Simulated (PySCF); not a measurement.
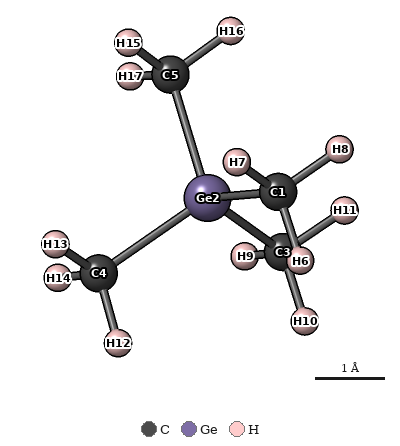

**Figure 1.** The input geometry of the first run (ball-and-stick view, seen at a tilt; atoms are numbered from 1 in the order of the input). Sticks mark near contacts. Bond lengths as drawn: C–Ge 1.96 Å and C–H 1.10 Å.

# Two runs on C4H12Ge

System: C4H12Ge, SMILES [CH3][Ge]([CH3])([CH3])[CH3].
Method of the first run: GIAO PBE0/pcSseg-1 NMR shielding, non-relativistic, gas phase (PySCF 2.14.0).

The geometry comes from this level: PBE0-D3(BJ)/def2-SVP. Text and figures count atoms from 1; the logs count them from 0 in places.

Input file, the first run:
```
{"job": {"kind": "nmr", "xc": "PBE0", "basis": "pcSseg-1", "pop": false}, "charge": 0, "multiplicity": 1}
C     -0.268670    -1.038495    -1.635935
Ge    -0.000482     0.002609    -0.000297
C     -0.081323     1.912431    -0.423678
C     -1.403250    -0.442773     1.290757
C      1.750345    -0.424596     0.764919
H     -1.245648    -0.809645    -2.088017
H     -0.234334    -2.117225    -1.420302
H      0.513912    -0.811103    -2.375616
H      0.064676     2.519914     0.482331
H     -1.057850     2.173431    -0.859038
H      0.701302     2.182918    -1.148705
H     -2.397641    -0.210505     0.880147
H     -1.376393    -1.514336     1.540276
H     -1.273450     0.130339     2.221316
H      1.819637    -1.496946     1.002734
H      2.556081    -0.176422     0.057534
H      1.919096     0.144464     1.691754
```

The first line tells a small driver script what to run in PySCF; the rest is the geometry in Å.

Hardware: 1 CPU thread, shared host.

Output (the first run):
```
coarse grid: 14232 points
cycle   1  E = -2235.8355991687  dE = -7.015e-01  |g| = 9.884e-01  |ddm| = 3.508e+00
cycle   2  E = -2235.7987263461  dE =  3.687e-02  |g| = 1.038e+00  |ddm| = 1.071e+00
cycle   3  E = -2235.9483058612  dE = -1.496e-01  |g| = 6.512e-02  |ddm| = 6.280e-01
cycle   4  E = -2235.9488243890  dE = -5.185e-04  |g| = 1.657e-02  |ddm| = 5.331e-02
cycle   5  E = -2235.9488851271  dE = -6.074e-05  |g| = 2.276e-03  |ddm| = 1.692e-02
cycle   6  E = -2235.9488861759  dE = -1.049e-06  |g| = 6.575e-04  |ddm| = 2.339e-03
final grid: 122336 points
cycle   7  E = -2235.9755289155  dE = -1.994e-05  |g| = 8.602e-03  |ddm| = 2.031e-02
cycle   8  E = -2235.9755242472  dE =  4.668e-06  |g| = 9.615e-03  |ddm| = 1.352e-02
cycle   9  E = -2235.9755476701  dE = -2.342e-05  |g| = 5.163e-04  |ddm| = 6.994e-03
cycle  10  E = -2235.9755476863  dE = -1.620e-08  |g| = 1.112e-04  |ddm| = 2.251e-04
cycle  11  E = -2235.9755476872  dE = -8.713e-10  |g| = 2.782e-05  |ddm| = 9.249e-05
converged SCF energy = -2235.9755476872

GIAO shielding tensors (ppm)
atom      isotropic    diamagn.    paramagn.     s11        s22        s33       span
  0 C      185.335     252.096     -66.761    182.005    182.116    191.886      9.881
  1 Ge    1330.275    2757.284   -1427.009   1329.698   1330.410   1330.717      1.019
  2 C      185.362     252.085     -66.723    182.038    182.165    191.882      9.844
  3 C      185.348     252.092     -66.745    182.043    182.117    191.884      9.841
  4 C      185.350     252.090     -66.740    182.026    182.148    191.877      9.851
  5 H       31.184      30.778       0.406     26.200     28.239     39.113     12.913
  6 H       31.186      30.783       0.402     26.199     28.244     39.115     12.916
  7 H       31.182      30.775       0.407     26.196     28.237     39.114     12.918
  8 H       31.178      30.761       0.417     26.189     28.229     39.117     12.928
  9 H       31.183      30.768       0.415     26.194     28.242     39.114     12.920
 10 H       31.182      30.770       0.412     26.194     28.244     39.108     12.914
 11 H       31.181      30.773       0.409     26.193     28.242     39.109     12.916
 12 H       31.184      30.780       0.404     26.198     28.244     39.108     12.910
 13 H       31.181      30.768       0.413     26.192     28.231     39.120     12.928
 14 H       31.182      30.776       0.405     26.194     28.244     39.107     12.913
 15 H       31.183      30.771       0.411     26.194     28.237     39.117     12.923
 16 H       31.180      30.769       0.410     26.192     28.236     39.111     12.919
```

For the second run the input was changed thus:
```diff
-"basis": "pcSseg-1"
+"basis": "cc-pVDZ"
```

How does the second run compare with the first run?

The total energy of the second run is 130.3 kcal/mol lower, which measures the change of settings and not a stability. The HOMO goes from −8.16 to −7.98 eV. The LUMO goes from 1.06 to 1.50 eV. Of all shieldings, the largest change is that of Ge2, by +212.9 ppm. The SCF takes 10 iterations against 11. The basis functions go from 169 to 143.

Output (the second run):
```
coarse grid: 14232 points
cycle   1  E = -2236.0872255016  dE = -5.772e-01  |g| = 5.440e-01  |ddm| = 6.943e+00
cycle   2  E = -2236.0745699042  dE =  1.266e-02  |g| = 5.820e-01  |ddm| = 2.039e+00
cycle   3  E = -2236.1648884613  dE = -9.032e-02  |g| = 1.106e-02  |ddm| = 1.021e+00
cycle   4  E = -2236.1649147730  dE = -2.631e-05  |g| = 5.726e-03  |ddm| = 3.556e-02
cycle   5  E = -2236.1649219908  dE = -7.218e-06  |g| = 9.407e-04  |ddm| = 1.856e-02
final grid: 122336 points
cycle   6  E = -2236.1831705528  dE = -1.433e-05  |g| = 8.790e-03  |ddm| = 5.144e-02
cycle   7  E = -2236.1831662344  dE =  4.318e-06  |g| = 9.736e-03  |ddm| = 3.358e-02
cycle   8  E = -2236.1831913722  dE = -2.514e-05  |g| = 1.440e-04  |ddm| = 1.759e-02
cycle   9  E = -2236.1831913756  dE = -3.416e-09  |g| = 5.463e-05  |ddm| = 4.390e-04
cycle  10  E = -2236.1831913763  dE = -6.712e-10  |g| = 1.519e-05  |ddm| = 1.862e-04
converged SCF energy = -2236.1831913763

GIAO shielding tensors (ppm)
atom      isotropic    diamagn.    paramagn.     s11        s22        s33       span
  0 C      196.876     246.162     -49.286    193.366    193.482    203.779     10.412
  1 Ge    1543.139    2758.322   -1215.183   1542.752   1543.240   1543.424      0.672
  2 C      196.898     246.163     -49.265    193.395    193.522    203.777     10.382
  3 C      196.886     246.168     -49.283    193.397    193.482    203.779     10.382
  4 C      196.887     246.172     -49.285    193.383    193.507    203.771     10.388
  5 H       31.266      30.435       0.830     26.425     28.364     39.008     12.583
  6 H       31.267      30.440       0.827     26.422     28.368     39.010     12.588
  7 H       31.263      30.433       0.831     26.421     28.361     39.008     12.588
  8 H       31.260      30.421       0.838     26.414     28.354     39.011     12.597
  9 H       31.264      30.427       0.837     26.417     28.367     39.009     12.591
 10 H       31.263      30.428       0.835     26.417     28.369     39.003     12.586
 11 H       31.262      30.431       0.832     26.416     28.366     39.004     12.588
 12 H       31.265      30.438       0.827     26.422     28.369     39.004     12.582
 13 H       31.263      30.429       0.834     26.418     28.356     39.015     12.597
 14 H       31.263      30.436       0.827     26.417     28.368     39.003     12.585
 15 H       31.264      30.432       0.832     26.419     28.362     39.012     12.593
 16 H       31.261      30.429       0.832     26.416     28.361     39.006     12.590
```

The two runs side by side:

| quantity | the first run | the second run |
| --- | --- | --- |
| outcome | converged | converged |
| total energy (hartree) | −2235.975548 | −2236.183191 |
| HOMO (eV) | −8.16 | −7.98 |
| LUMO (eV) | 1.06 | 1.50 |
| dipole moment (D) | 0.00 | 0.00 |
| shielding of C1 (ppm) | 185.3 | 196.9 |
| shielding of Ge2 (ppm) | 1330.3 | 1543.1 |
| shielding of C3 (ppm) | 185.4 | 196.9 |
| shielding of C4 (ppm) | 185.3 | 196.9 |
| shielding of C5 (ppm) | 185.4 | 196.9 |
| shielding of H6 (ppm) | 31.2 | 31.3 |
| shielding of H14 (ppm) | 31.2 | 31.3 |
| SCF iterations | 11 | 10 |
| basis functions | 169 | 143 |
| wall time (shared host) | 26 s | 13 s |

For both runs: Spin–orbit coupling is left out, which matters for the heavy atoms.
